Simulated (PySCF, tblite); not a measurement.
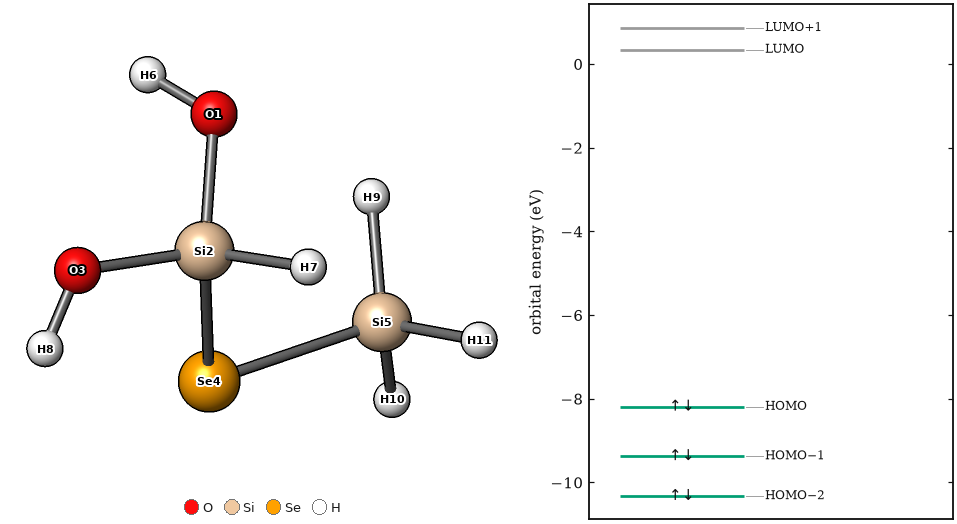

Si₂H₆SeO₂, SMILES O[SiH](O)[Se][SiH3]. Kohn-Sham orbital energies near the frontier, CAM-B3LYP/def2-SVPD with PySCF 2.14.0, at a GFN2-xTB geometry (a minimum by its frequencies), isolated molecule; empty levels in grey, levels within 0.03 eV side by side.

Where do the frontier orbitals lie?

HOMO at −8.19 eV, LUMO at 0.35 eV, 8.53 eV apart.

How far below the HOMO does the next level lie?

1.18 eV.

Caveats: the tight-binding geometry is rougher than a DFT one and adds to the error; spin-orbit coupling is left out, and with Se it can shift these levels and split any degenerate set; one conformer of a flexible molecule; empty levels above zero depend strongly on the basis.
